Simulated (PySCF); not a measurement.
**How the numerical set-up moves the result for AlAs (triplet)**

Which parts of the numerical set-up matter for AlAs (triplet)? Each run edits the base script.

Method: method and basis as typed in the scripts; program: PySCF 2.14.0.

## Step 1: Where the work starts

AlAs (triplet): 2 atoms, charge 0, spin multiplicity 3.

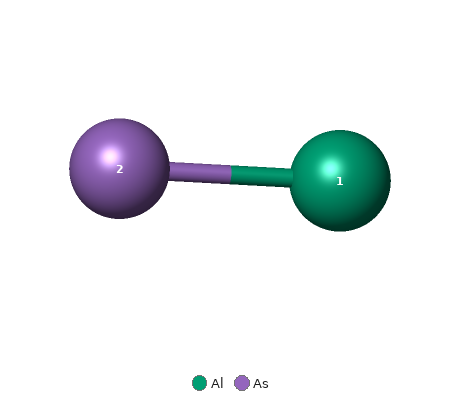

Start geometry, drawn with aluminium teal, arsenic purple; atoms are numbered from 1 in the order of the file.

## Step 2: The run that the others are compared with

The input, input.py:

```python
from pyscf import gto, scf, mp

mol = gto.M(
    atom='Al 0 0 0; As 0 0 2.37',
    basis='pcseg-1',
    charge=0,
    spin=2,
    verbose=4,
)
mf = scf.UHF(mol)
mf = mf.density_fit(auxbasis='def2-universal-jkfit')
mf.kernel()
mp.MP2(mf, frozen=14).kernel()
mf.dip_moment()
print('orbital energies (hartree):', [e[max(0, n-3):n+3].round(4) for e, n in zip(mf.mo_energy, mol.nelec)])
```

Run with:

```sh
$ python input.py
```

The log of this run is left out.

In short: E(SCF) = -2475.771275 Eh, 15 cycles, E(MP2) − E(SCF) = -0.12372 Eh, ⟨S²⟩ = 2.082, μ = 2.73 D (of the SCF density).

The bond length is a typed value, not an optimised one. The triplet is typed in the script; nothing here shows that it is the ground state.

## Step 3: Density fitting cc-pvdz-jkfit

Run 1 changes density fitting: def2-universal-jkfit → cc-pvdz-jkfit.

Edit input.py of step 2 so:

```diff
@@ -10,3 +10,3 @@
 mf = scf.UHF(mol)
-mf = mf.density_fit(auxbasis='def2-universal-jkfit')
+mf = mf.density_fit(auxbasis='cc-pvdz-jkfit')
 mf.kernel()
```

Run with:

```sh
$ python input.py
```

Log:

```text
PySCF version 2.14.0

[INPUT] verbose = 4
[INPUT] num. atoms = 2
[INPUT] num. electrons = 46
[INPUT] charge = 0
[INPUT] spin (= nelec alpha-beta = 2S) = 2
[INPUT] symmetry False subgroup None
[INPUT] Mole.unit = angstrom
[INPUT] Symbol           X                Y                Z      unit          X                Y                Z       unit  Magmom
[INPUT]  1 Al     0.000000000000   0.000000000000   0.000000000000 AA    0.000000000000   0.000000000000   0.000000000000 Bohr   0.0
[INPUT]  2 As     0.000000000000   0.000000000000   2.370000000000 AA    0.000000000000   0.000000000000   4.478650915219 Bohr   0.0

nuclear repulsion = 95.7877736222279
number of shells = 6
number of NR pGTOs = 126
number of NR cGTOs = 45
basis = pcseg-1
ecp = {}

******** <class 'pyscf.df.df_jk.DFUHF'> ********
method = DFUHF
initial guess = minao
damping factor = 0
level_shift factor = 0
DIIS = <class 'pyscf.scf.diis.CDIIS'>
diis_start_cycle = 1
diis_space = 8
diis_damp = 0
SCF conv_tol = 1e-09
SCF conv_tol_grad = None
SCF max_cycles = 50
direct_scf = False
number electrons alpha = 24  beta = 22
Set gradient conv threshold to 3.16228e-05
******** <class 'pyscf.df.df.DF'> ********
auxbasis = cc-pvdz-jkfit
init E= -2474.2588210996
[... the frontier-level lines of each cycle are left out ...]

cycle= 1 E= -2475.15711476024  delta_E= -0.898  |g|= 0.152  |ddm|= 1.26
cycle= 2 E= -2475.18447418659  delta_E= -0.0274  |g|= 0.0844  |ddm|= 0.545
cycle= 3 E= -2475.19198444366  delta_E= -0.00751  |g|= 0.0241  |ddm|= 0.174
cycle= 4 E= -2475.19345586468  delta_E= -0.00147  |g|= 0.00967  |ddm|= 0.107
cycle= 5 E= -2475.19381763734  delta_E= -0.000362  |g|= 0.00506  |ddm|= 0.0513
cycle= 6 E= -2475.19398326622  delta_E= -0.000166  |g|= 0.00341  |ddm|= 0.0315
cycle= 7 E= -2475.19409407704  delta_E= -0.000111  |g|= 0.00254  |ddm|= 0.0244
cycle= 8 E= -2475.19420192166  delta_E= -0.000108  |g|= 0.00158  |ddm|= 0.0343
cycle= 9 E= -2475.19424780197  delta_E= -4.59e-05  |g|= 0.00069  |ddm|= 0.0302
cycle= 10 E= -2475.19425341611  delta_E= -5.61e-06  |g|= 0.000232  |ddm|= 0.0117
cycle= 11 E= -2475.19425379787  delta_E= -3.82e-07  |g|= 0.000133  |ddm|= 0.00197
cycle= 12 E= -2475.19425393076  delta_E= -1.33e-07  |g|= 8.98e-05  |ddm|= 0.00105
cycle= 13 E= -2475.19425401124  delta_E= -8.05e-08  |g|= 3.66e-05  |ddm|= 0.00108
cycle= 14 E= -2475.19425402523  delta_E= -1.4e-08  |g|= 1.04e-05  |ddm|= 0.000579
cycle= 15 E= -2475.19425402581  delta_E= -5.83e-10  |g|= 3.29e-06  |ddm|= 0.000112
Extra cycle  E= -2475.19425402584  delta_E= -2.46e-11  |g|= 1.94e-06  |ddm|= 1.05e-05
converged SCF energy = -2475.19425402584  <S^2> = 2.0823645  2S+1 = 3.0544161

******** <class 'pyscf.mp.dfump2.DFUMP2'> ********
nocc = (np.int64(10), np.int64(8)), nmo = (31, 31)
frozen orbitals 14
E(DFUMP2) = -2475.31920359667  E_corr = -0.124949570836571
E(SCS-DFUMP2) = -2475.31600608645  E_corr = -0.12175206061045
E_corr(same-spin) = -0.0325239512231945
E_corr(oppo-spin) = -0.0924256196133769
Dipole moment(X, Y, Z, Debye): -0.00000, -0.00000, -2.74514
orbital energies (hartree): [array([-0.344 , -0.3288, -0.3013,  0.0208,  0.0342,  0.097 ]), array([-0.644 , -0.3721, -0.2575, -0.0158, -0.0089,  0.0437])]
```

It took 1 s on 1 thread, shared host.

This run: E(SCF) = -2475.194254 Eh (+15.7015 eV), 15 cycles, E(MP2) − E(SCF) = -0.12495 Eh, ⟨S²⟩ = 2.082, μ = 2.75 D (of the SCF density).

## Step 4: Lanl2dz (core potential on)

Run 2 changes basis set: pcseg-1 → lanl2dz; core potential: off → on; frozen orbitals: 14 → none. The core potential changes with it, and so the count of electrons: totals don't compare.

Edit input.py of step 2 so:

```diff
@@ -4,3 +4,4 @@
     atom='Al 0 0 0; As 0 0 2.37',
-    basis='pcseg-1',
+    basis='lanl2dz',
+    ecp={'Al': 'lanl2dz', 'As': 'lanl2dz'},
     charge=0,
@@ -12,3 +13,3 @@
 mf.kernel()
-mp.MP2(mf, frozen=14).kernel()
+mp.MP2(mf).kernel()
 mf.dip_moment()
```

Run with:

```sh
$ python input.py
```

Log:

```text
[... 4 set-up lines left out, the same as in an earlier log ...]
[INPUT] num. electrons = 8
[... 8 set-up lines left out, the same as in an earlier log ...]
nuclear repulsion = 3.34922285392405
number of shells = 8
number of NR pGTOs = 24
number of NR cGTOs = 16
basis = lanl2dz
ecp = {'Al': 'lanl2dz', 'As': 'lanl2dz'}
[... 14 set-up lines left out, the same as in an earlier log ...]
number electrons alpha = 5  beta = 3
[... 2 set-up lines left out, the same as in an earlier log ...]
auxbasis = def2-universal-jkfit
init E= 4.53862905702299
[... the frontier-level lines of each cycle are left out ...]

cycle= 1 E= -7.67858608679043  delta_E= -12.2  |g|= 0.428  |ddm|= 2.58
cycle= 2 E= -7.78783352817036  delta_E= -0.109  |g|= 0.152  |ddm|= 0.725
cycle= 3 E= -7.81667948461403  delta_E= -0.0288  |g|= 0.039  |ddm|= 0.332
cycle= 4 E= -7.8200265044138  delta_E= -0.00335  |g|= 0.0162  |ddm|= 0.0853
cycle= 5 E= -7.82124359310727  delta_E= -0.00122  |g|= 0.0069  |ddm|= 0.0806
cycle= 6 E= -7.82163011865431  delta_E= -0.000387  |g|= 0.00512  |ddm|= 0.0358
cycle= 7 E= -7.8219456838875  delta_E= -0.000316  |g|= 0.00395  |ddm|= 0.0357
cycle= 8 E= -7.8222967965417  delta_E= -0.000351  |g|= 0.00216  |ddm|= 0.0644
cycle= 9 E= -7.82236928302355  delta_E= -7.25e-05  |g|= 0.00109  |ddm|= 0.0284
cycle= 10 E= -7.82239241007  delta_E= -2.31e-05  |g|= 0.000842  |ddm|= 0.0189
cycle= 11 E= -7.82239945850882  delta_E= -7.05e-06  |g|= 0.000368  |ddm|= 0.0085
cycle= 12 E= -7.82240062761752  delta_E= -1.17e-06  |g|= 9.97e-05  |ddm|= 0.0056
cycle= 13 E= -7.82240068674765  delta_E= -5.91e-08  |g|= 3.05e-05  |ddm|= 0.000808
cycle= 14 E= -7.82240069015607  delta_E= -3.41e-09  |g|= 8.59e-06  |ddm|= 0.000188
cycle= 15 E= -7.82240069049708  delta_E= -3.41e-10  |g|= 2.29e-06  |ddm|= 4.22e-05
Extra cycle  E= -7.82240069051139  delta_E= -1.43e-11  |g|= 1.19e-06  |ddm|= 6.34e-06
converged SCF energy = -7.82240069051139  <S^2> = 2.1399396  2S+1 = 3.0918859

******** <class 'pyscf.mp.dfump2.DFUMP2'> ********
nocc = (np.int64(5), np.int64(3)), nmo = (16, 16)
E(DFUMP2) = -7.8693747721667  E_corr = -0.0469740816553137
E(SCS-DFUMP2) = -7.87116977065636  E_corr = -0.0487690801449744
E_corr(same-spin) = -0.00876902058623308
E_corr(oppo-spin) = -0.0382050610690806
Dipole moment(X, Y, Z, Debye): -0.00000,  0.00000, -2.55628
orbital energies (hartree): [array([-0.3476, -0.328 , -0.3154,  0.019 ,  0.034 ,  0.1197]), array([-0.648 , -0.3743, -0.2472, -0.0157, -0.0116,  0.0403])]
```

It took 1 s on 1 thread, shared host.

Result: E(SCF) = -7.822401 Eh, 15 cycles, E(MP2) − E(SCF) = -0.04697 Eh, ⟨S²⟩ = 2.140, μ = 2.56 D (of the SCF density).

## Step 5: Cc-pvdz

Run 3 changes basis set: pcseg-1 → cc-pvdz.

Edit input.py of step 2 so:

```diff
@@ -4,3 +4,3 @@
     atom='Al 0 0 0; As 0 0 2.37',
-    basis='pcseg-1',
+    basis='cc-pvdz',
     charge=0,
```

Run with:

```sh
$ python input.py
```

Log:

```text
[... 14 set-up lines left out, the same as in an earlier log ...]
number of shells = 11
number of NR pGTOs = 118
[... 1 set-up line left out, the same as in an earlier log ...]
basis = cc-pvdz
[... 19 set-up lines left out, the same as in an earlier log ...]
init E= -2475.20119199579
[... the frontier-level lines of each cycle are left out ...]

cycle= 1 E= -2476.0176713728  delta_E= -0.816  |g|= 0.157  |ddm|= 0.942
cycle= 2 E= -2476.04588245788  delta_E= -0.0282  |g|= 0.0875  |ddm|= 0.415
cycle= 3 E= -2476.0537893518  delta_E= -0.00791  |g|= 0.0245  |ddm|= 0.124
cycle= 4 E= -2476.05539078746  delta_E= -0.0016  |g|= 0.00986  |ddm|= 0.0688
cycle= 5 E= -2476.05578910548  delta_E= -0.000398  |g|= 0.00572  |ddm|= 0.031
cycle= 6 E= -2476.05601606663  delta_E= -0.000227  |g|= 0.00413  |ddm|= 0.0251
cycle= 7 E= -2476.05619164249  delta_E= -0.000176  |g|= 0.00315  |ddm|= 0.0254
cycle= 8 E= -2476.05636969303  delta_E= -0.000178  |g|= 0.00206  |ddm|= 0.0376
cycle= 9 E= -2476.05645192579  delta_E= -8.22e-05  |g|= 0.00105  |ddm|= 0.0334
cycle= 10 E= -2476.05646668097  delta_E= -1.48e-05  |g|= 0.000469  |ddm|= 0.0149
cycle= 11 E= -2476.05646901236  delta_E= -2.33e-06  |g|= 0.000266  |ddm|= 0.00479
cycle= 12 E= -2476.05646970688  delta_E= -6.95e-07  |g|= 0.000151  |ddm|= 0.00216
cycle= 13 E= -2476.0564699102  delta_E= -2.03e-07  |g|= 5.07e-05  |ddm|= 0.0014
cycle= 14 E= -2476.05646992977  delta_E= -1.96e-08  |g|= 1.96e-05  |ddm|= 0.000459
cycle= 15 E= -2476.05646993182  delta_E= -2.05e-09  |g|= 6.86e-06  |ddm|= 0.000126
cycle= 16 E= -2476.05646993205  delta_E= -2.25e-10  |g|= 1.99e-06  |ddm|= 3.93e-05
Extra cycle  E= -2476.05646993206  delta_E= -1.18e-11  |g|= 1.12e-06  |ddm|= 4.96e-06
converged SCF energy = -2476.05646993206  <S^2> = 2.1135321  2S+1 = 3.0747566

******** <class 'pyscf.mp.dfump2.DFUMP2'> ********
nocc = (np.int64(10), np.int64(8)), nmo = (31, 31)
frozen orbitals 14
E(DFUMP2) = -2476.18998435879  E_corr = -0.133514426727269
E(SCS-DFUMP2) = -2476.18669236473  E_corr = -0.130222432668025
E_corr(same-spin) = -0.0346094762361898
E_corr(oppo-spin) = -0.0989049504910796
Dipole moment(X, Y, Z, Debye): -0.00000, -0.00000, -2.43556
orbital energies (hartree): [array([-0.3436, -0.326 , -0.3028,  0.0271,  0.0429,  0.1192]), array([-0.6417, -0.373 , -0.2538, -0.0092, -0.0036,  0.0494])]
```

Run time: 1.4 s. Hardware: 1 thread, shared host.

This run: E(SCF) = -2476.056470 Eh (-7.7606 eV), E(MP2) − E(SCF) = -0.13351 Eh, ⟨S²⟩ = 2.114, μ = 2.44 D (of the SCF density).

## Step 6: Density fitting weigend

Run 4 changes density fitting: def2-universal-jkfit → weigend.

Edit input.py of step 2 so:

```diff
@@ -10,3 +10,3 @@
 mf = scf.UHF(mol)
-mf = mf.density_fit(auxbasis='def2-universal-jkfit')
+mf = mf.density_fit(auxbasis='weigend')
 mf.kernel()
```

Run with:

```sh
$ python input.py
```

Log:

```text
[... 36 set-up lines left out, the same as in an earlier log ...]
auxbasis = weigend
init E= -2450.84507120105
[... the frontier-level lines of each cycle are left out ...]

cycle= 1 E= -2451.89876592381  delta_E= -1.05  |g|= 0.234  |ddm|= 1.74
cycle= 2 E= -2451.93135398521  delta_E= -0.0326  |g|= 0.0727  |ddm|= 0.502
cycle= 3 E= -2451.93486615238  delta_E= -0.00351  |g|= 0.0207  |ddm|= 0.126
cycle= 4 E= -2451.93607190718  delta_E= -0.00121  |g|= 0.00805  |ddm|= 0.102
cycle= 5 E= -2451.93631486721  delta_E= -0.000243  |g|= 0.0048  |ddm|= 0.0429
cycle= 6 E= -2451.93640898349  delta_E= -9.41e-05  |g|= 0.00311  |ddm|= 0.0199
cycle= 7 E= -2451.93648843218  delta_E= -7.94e-05  |g|= 0.00219  |ddm|= 0.0213
cycle= 8 E= -2451.93654997583  delta_E= -6.15e-05  |g|= 0.00133  |ddm|= 0.0233
cycle= 9 E= -2451.93657784736  delta_E= -2.79e-05  |g|= 0.000541  |ddm|= 0.0219
cycle= 10 E= -2451.93658088302  delta_E= -3.04e-06  |g|= 0.000149  |ddm|= 0.00804
cycle= 11 E= -2451.9365809969  delta_E= -1.14e-07  |g|= 7.6e-05  |ddm|= 0.00103
cycle= 12 E= -2451.93658103539  delta_E= -3.85e-08  |g|= 4.59e-05  |ddm|= 0.000549
cycle= 13 E= -2451.9365810576  delta_E= -2.22e-08  |g|= 1.94e-05  |ddm|= 0.000563
cycle= 14 E= -2451.93658106169  delta_E= -4.09e-09  |g|= 6.07e-06  |ddm|= 0.000303
cycle= 15 E= -2451.93658106192  delta_E= -2.28e-10  |g|= 1.3e-06  |ddm|= 7.41e-05
Extra cycle  E= -2451.93658106192  delta_E= -3.64e-12  |g|= 6.99e-07  |ddm|= 5.66e-06
converged SCF energy = -2451.93658106192  <S^2> = 2.0623303  2S+1 = 3.0412696

******** <class 'pyscf.mp.dfump2.DFUMP2'> ********
nocc = (np.int64(10), np.int64(8)), nmo = (31, 31)
frozen orbitals 14
E(DFUMP2) = -2452.07482405616  E_corr = -0.138242994236834
E(SCS-DFUMP2) = -2452.06752443056  E_corr = -0.130943368632443
E_corr(same-spin) = -0.0403248743674117
E_corr(oppo-spin) = -0.0979181198694219
Dipole moment(X, Y, Z, Debye):  0.00000,  0.00000, -3.09895
orbital energies (hartree): [array([-0.3436, -0.328 , -0.3002,  0.0208,  0.0331,  0.097 ]), array([-0.6368, -0.3714, -0.2622, -0.0186, -0.0105,  0.0434])]
```

Wall time 0.94 s (1 thread, shared host).

Result: E(SCF) = -2451.936581 Eh, 15 cycles, E(MP2) − E(SCF) = -0.13824 Eh, ⟨S²⟩ = 2.062, μ = 3.10 D (of the SCF density).

The weigend set is made for the Coulomb term alone, and here it fits exchange too.

## Step 7: Comparison

```
                          run  E(SCF) (hartree)  from base (eV)  cycles  gap, α spin (eV)  dipole (D)  functions              after the SCF
                         base      -2475.771275               0      15              8.75        2.73         45  MP2 correlation -3.367 eV
density fitting cc-pvdz-jkfit      -2475.194254        +15.7015      15              8.76        2.75         45  MP2 correlation -3.400 eV
  lanl2dz (core potential on)         -7.822401  not comparable      15              9.10        2.56         16  MP2 correlation -1.278 eV
                      cc-pvdz      -2476.056470         -7.7606      16              8.98        2.44         45  MP2 correlation -3.633 eV
      density fitting weigend      -2451.936581       +648.5751      15              8.73        3.10         45  MP2 correlation -3.762 eV
```

Wall time on 1 thread, shared host, start-up included: base 1.2 s; density fitting cc-pvdz-jkfit 1 s; lanl2dz (core potential on) 1 s; cc-pvdz 1.4 s; density fitting weigend 0.94 s.

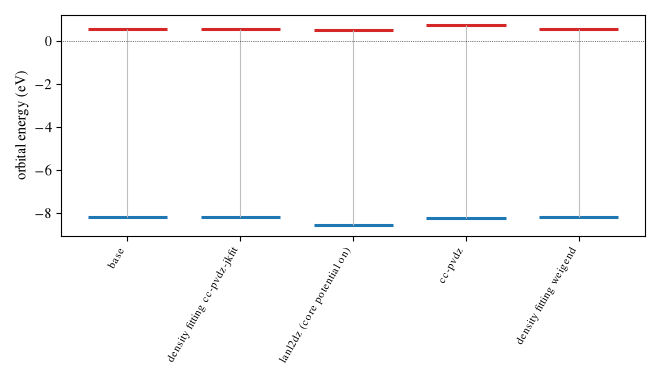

Frontier levels by run: filled blue, empty red. Open-shell runs show the α spin alone.

**Reading.** Of the runs whose energies can be compared, “density fitting weigend” moves the SCF energy most (+648.575 eV). cc-pvdz (45 functions) gives an energy 7.76 eV lower than pcseg-1 (45).
